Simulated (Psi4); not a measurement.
## Optimise calculation, with input and output: NiCl2

- system: NiCl2, multiplicity 3, SMILES [Cl][Ni][Cl]
- method: SVWN-RPA/STO-3G, UKS (Psi4 1.11)

The run did not end well. The geometry comes from this level: GFN2-xTB.

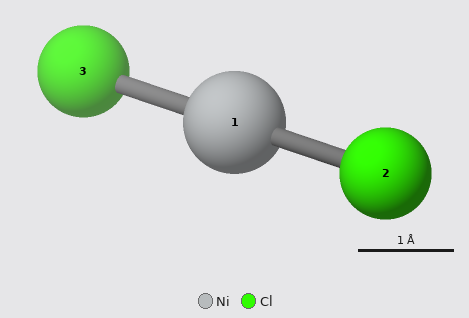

The structure (ball-and-stick view, seen at a tilt; atoms are numbered from 1 in the order of the input). Sticks mark near contacts.

The input (calc.in):
```
memory 1.6 GB

molecule mol {
  0 3
  Ni    -0.00052912    -0.00030236     0.00054802
  Cl    -0.02845928    -0.03590480     3.65618541
  Cl     0.02898840     0.03620715    -3.65673343
  units au
}

set basis STO-3G
set reference uks
set geom_maxiter 60
set level_shift 0.3
set level_shift_cutoff 1e-09
set d_convergence 1e-06
set maxiter 150

E, wfn = opt('svwn', return_wfn=True)
```

Launch command:
```bash
psi4 -n 1 calc.in calc.out
```

What the program printed:
```
Psi4 1.11 release

gradient() will perform analytic gradient computation.

   => Loading Basis Set <=

    Name: STO-3G
    Role: ORBITAL
    Keyword: BASIS

         ---------------------------------------------------------
                                   SCF
                              UKS Reference
                        1 Threads,   1525 MiB Core
         ---------------------------------------------------------

  ==> Geometry <==

    Molecular point group: cs
    Full point group: Cs

    Geometry (in Bohr), charge = 0, multiplicity = 3:

       Center              X                  Y                   Z               Mass
    ------------   -----------------  -----------------  -----------------  -----------------
         NI           0.000499957834     0.000449598501     0.000000000000    57.935342410000
         CL           0.042341275653     3.656127601124     0.000000000000    34.968852682000
         CL          -0.043169590741    -3.656872482386     0.000000000000    34.968852682000

  Running in cs symmetry.

  Rotational constants: A = 2322508.88506  B =      0.06437  C =      0.06437 [cm^-1]
  Rotational constants: A = 69627064737.78488  B =   1929.80312  C =   1929.80306 [MHz]
  Nuclear repulsion =  299.856435202321393

  Charge       = 0
  Multiplicity = 3
  Electrons    = 62
  Nalpha       = 32
  Nbeta        = 30

  ==> Algorithm <==

  SCF Algorithm Type is DF.
  DIIS enabled.
  MOM disabled.
  Fractional occupation disabled.
  Guess Type is SAD.
  Energy threshold   = 1.00e-08
  Density threshold  = 1.00e-06
  Integral threshold = 1.00e-12

  ==> Primary Basis <==

  Basis Set: STO-3G
    Blend: STO-3G
    Number of shells: 18
    Number of basis functions: 36
    Number of Cartesian functions: 37
    Spherical Harmonics?: true
    Max angular momentum: 2

  ==> DFT Potential <==

   => LibXC <=

    Version 7.1.2

   => Composite Functional: SVWN <=

    Slater exchange
    Vosko, Wilk & Nusair (VWN5_RPA)

    Deriv               =              1
    GGA                 =          FALSE
    Meta                =          FALSE

    Exchange Hybrid     =          FALSE
    MP2 Hybrid          =          FALSE

   => Exchange Functionals <=

    1.0000         XC_LDA_X

   => Correlation Functionals <=

    1.0000   XC_LDA_C_VWN_RPA

   => LibXC Density Thresholds  <==

    XC_LDA_C_VWN_RPA:  1.00E-15
    XC_LDA_X:  1.00E-15

   => Molecular Quadrature <=

    Radial Scheme          =       TREUTLER
    Pruning Scheme         =           NONE
    Nuclear Scheme         =       TREUTLER

    Blocking Scheme        =         OCTREE
    BS radius alpha        =              1
    Pruning alpha          =              1
    Radial Points          =             75
    Spherical Points       =            302
    Total Points           =          61076
    Total Blocks           =            553
    Max Points             =            256
    Max Functions          =             30
    Weights Tolerance      =       1.00E-15

   => Loading Basis Set <=

    Name: (STO-3G AUX)
    Role: JKFIT
    Keyword: DF_BASIS_SCF

  ==> Integral Setup <==

  DFHelper Memory: AOs need 0.007 GiB; user supplied 1.107 GiB.
  SCF_SUBTYPE=INCORE selected. In-core MEM_DF algorithm will be used.
  Using in-core AOs.

  ==> MemDFJK: Density-Fitted J/K Matrices <==

    J tasked:                   Yes
    K tasked:                    No
    wK tasked:                   No
    Memory [MiB]:              1133
    Algorithm:                 Core
    Schwarz Cutoff:           1E-12
    Mask sparsity (%):      11.2654
    Fitting Condition:        1E-10

   => Auxiliary Basis Set <=

  Basis Set: (STO-3G AUX)
    Blend: DEF2-UNIVERSAL-JKFIT
    Number of shells: 134
    Number of basis functions: 520
    Number of Cartesian functions: 687
    Spherical Harmonics?: true
    Max angular momentum: 6

  Cached 100.0% of DFT collocation blocks in 0.010 [GiB].

  Minimum eigenvalue in the overlap matrix is 1.4960774604E-01.
  Reciprocal condition number of the overlap matrix is 7.6444024612E-02.
    Using symmetric orthogonalization.

  ==> Pre-Iterations <==

  SCF Guess: Superposition of Atomic Densities via on-the-fly atomic UHF (no occupation information).

   -------------------------
    Irrep   Nso     Nmo
   -------------------------
     A'        27      27
     A"         9       9
   -------------------------
    Total      36      36
   -------------------------

  ==> Iterations <==

                           Total Energy        Delta E     RMS |[F,P]|

   @DF-UKS iter SAD: -2397.02415139114555   -2.39702e+03   0.00000e+00
   @DF-UKS iter   1: -2392.46120920631074    4.56294e+00   5.07736e-02 ADIIS/DIIS/SHIFT
   @DF-UKS iter   2: -2384.42756291963360    8.03365e+00   7.88278e-02 ADIIS/DIIS/SHIFT
   @DF-UKS iter   3: -2389.95665682822573   -5.52909e+00   6.51686e-02 ADIIS/DIIS/SHIFT
   @DF-UKS iter   4: -2391.21026014605559   -1.25360e+00   7.22593e-02 ADIIS/DIIS/SHIFT
   @DF-UKS iter   5: -2392.07899272162649   -8.68733e-01   6.88150e-02 ADIIS/DIIS/SHIFT
   @DF-UKS iter   6: -2396.42641278893188   -4.34742e+00   2.81893e-02 ADIIS/DIIS/SHIFT
   @DF-UKS iter   7: -2396.46534063406489   -3.89278e-02   2.74137e-02 ADIIS/DIIS/SHIFT
   @DF-UKS iter   8: -2396.45800405363752    7.33658e-03   2.74148e-02 ADIIS/DIIS/SHIFT
   @DF-UKS iter   9: -2396.45572343755703    2.28062e-03   2.73053e-02 ADIIS/DIIS/SHIFT
[... 131 lines of further cycles ...]
   @DF-UKS iter 141: -2397.22234343138643   -5.42380e-06   2.55895e-04 ADIIS/DIIS/SHIFT
   @DF-UKS iter 142: -2397.22235580315828   -1.23718e-05   2.16419e-04 ADIIS/DIIS/SHIFT
   @DF-UKS iter 143: -2397.22236355863151   -7.75547e-06   1.90793e-04 ADIIS/DIIS/SHIFT
   @DF-UKS iter 144: -2397.22236536348782   -1.80486e-06   1.88606e-04 ADIIS/DIIS/SHIFT
   @DF-UKS iter 145: -2397.22236481471737    5.48770e-07   1.94775e-04 ADIIS/DIIS/SHIFT
   @DF-UKS iter 146: -2397.22236509316599   -2.78449e-07   1.96295e-04 ADIIS/DIIS/SHIFT
   @DF-UKS iter 147: -2397.22236509911818   -5.95219e-09   1.99016e-04 ADIIS/DIIS/SHIFT
   @DF-UKS iter 148: -2397.22236573673763   -6.37619e-07   1.98676e-04 ADIIS/DIIS/SHIFT
   @DF-UKS iter 149: -2397.22236811385164   -2.37711e-06   1.90898e-04 ADIIS/DIIS/SHIFT
   @DF-UKS iter 150: -2397.22236798999347    1.23858e-07   1.94280e-04 ADIIS/DIIS/SHIFT

PsiException: Could not converge SCF iterations in 150 iterations.

  Failed to converge.

psi4.driver.p4util.exceptions.SCFConvergenceError: Could not converge SCF iterations in 150 iterations.

Printing out the relevant lines from the Psithon --> Python processed input file:
    core.set_global_option("GEOM_MAXITER", 60)
    core.set_global_option("LEVEL_SHIFT", 0.3)
    core.set_global_option("LEVEL_SHIFT_CUTOFF", 1e-09)
    core.set_global_option("D_CONVERGENCE", 1e-06)
    core.set_global_option("MAXITER", 150)
--> E, wfn = opt('svwn', return_wfn=True)

!-------------------------------------------------------!
!                                                       !
!  Could not converge SCF iterations in 150 iterations. !
!                                                       !
!-------------------------------------------------------!

    Psi4 run time: 0:00:05.71
```

Outcome:

| quantity | value |
| --- | --- |
| outcome | not converged |
| hardware | 1 thread of AMD EPYC (Zen 5), 16 GiB of memory available, shared host |
| wall time | 6.3 s |
| peak memory | 0.23 GiB |

Diagnosis:

The run did not converge: “Could not converge SCF iterations in 150 iterations.” Its last values are not results. The record of the run, not the program, notes: occupations held by overlap or a lasting level shift; may not be the lowest state.
